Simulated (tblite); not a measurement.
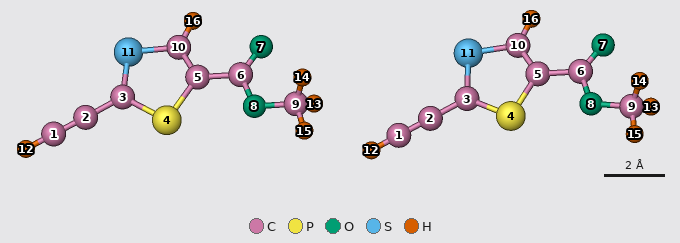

Two geometries of C₇H₅O₂PS, drawn at one scale. One is the start of a relaxation, the other its converged end. Style: ball-and-stick. Shown at a tilt.

Level of theory: GFN2-xTB geometry optimisation, gas phase (tblite). 

Which geometry has the lower energy?

Answer. The right one is the relaxed one. The energy falls by 9.84 kcal/mol in 53 geometry steps. The largest move after the best rigid fit is that of H15, 0.35 Å. By element the largest moves are H 0.35 Å, P 0.20 Å, C 0.19 Å, O 0.16 Å, S 0.04 Å. Among the contacts that change: C3–P4 1.853 → 1.728 Å, P4–C5 1.858 → 1.775 Å, C5–C10 1.393 → 1.363 Å, C6–O8 1.369 → 1.344 Å. Bond angles that change, for instance: C2–C3–P4 118.4° → 124.3°, C2–C3–S11 122.8° → 117.7°, C5–C6–O8 113.3° → 108.9°.
